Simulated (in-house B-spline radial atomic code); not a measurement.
Many-body perturbation calculation for Hs⁶⁺

- system: Hs⁶⁺, core [Rn] 5f14.
- method: configuration interaction of two valence electrons with many-body perturbation theory for the core (screened one- and two-electron correlation potentials), Breit and QED, no-pair Dirac, B-spline basis (in-house B-spline radial atomic code)

Input:
```
basis_form = 3
Z = 108
core_configuration = [Rn] 5f14
rms_radius = 5.966643181944908
mass_number = 269
speed_of_light = 137.035999084
box_radius = 11.25
lmax = 6
intervals = 61
virtual_cutoff = 23328.0
```

Hardware: 1 CPU thread, shared host.

Launched within a batch (the task file carries these settings):
```bash
python <driver script> task.json out
```

The program writes its results to a structured record and prints no log; tables and figures of this report are taken from that record.

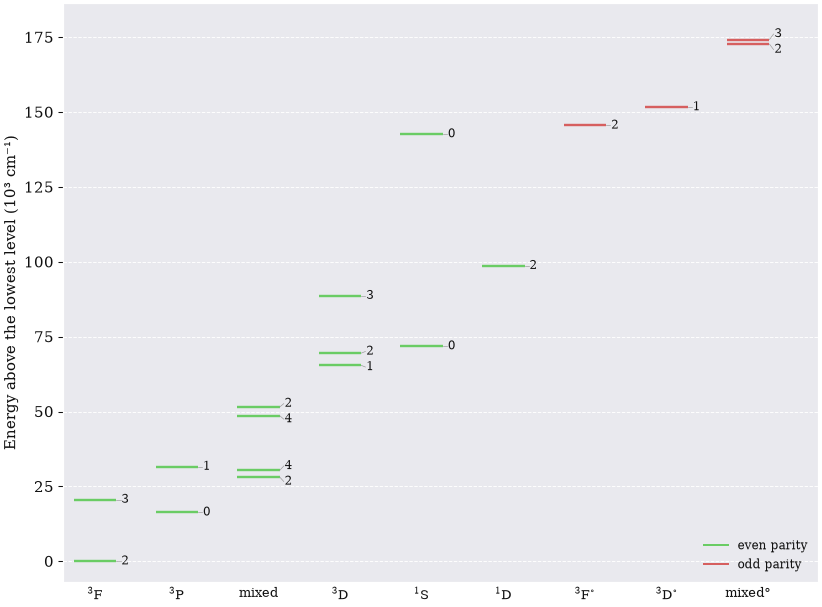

Figure 1. Levels of Hs⁶⁺, two electrons outside the core [Rn] 5f¹⁴. CI+MBPT: configuration interaction in the frozen-core Dirac–Hartree–Fock potential with screened core-valence correlation, Breit and QED terms; computed with a B-spline radial code. The lowest level is 6d² ³F₂. The first excited level, 6d² ³P₀, lies at 16,300 cm⁻¹. The lowest level of opposite parity, 6d 7p ³F°₂, is at 146,000 cm⁻¹. The ionisation energy is 78.73 eV, against 76.52 eV from CI without core-valence correlation and a semi-empirical value of 78.10 eV.

| Level | E (cm⁻¹) |
| --- | --- |
| 6d² ³F₂ | 0 |
| 6d² ³P₀ | 16,310 |
| 6d² ³F₃ | 20,570 |
| 6d² J = 2 (even, mixed, level 4) | 28,140 |
| 6d² J = 4 (even, mixed, level 5) | 30,330 |
| 6d² ³P₁ | 31,590 |
| 6d² J = 4 (even, mixed, level 7) | 48,620 |
| 6d² J = 2 (even, mixed, level 8) | 51,500 |
| 6d 7s ³D₁ | 65,420 |
| 6d 7s ³D₂ | 69,520 |
| 6d² ¹S₀ | 71,810 |
| 6d 7s ³D₃ | 88,650 |
| 6d 7s ¹D₂ | 98,660 |
| 7s² ¹S₀ | 142,600 |
| 6d 7p ³F°₂ | 145,500 |
| 6d 7p ³D°₁ | 151,700 |

Summary:

```
 quantity      value
  outcome  converged
wall time       88 s
```

Remarks:

Caveats: levels with the lowest nd electron over a p6 core lie up to 1200 cm⁻¹ too low for each such electron near neutrality.
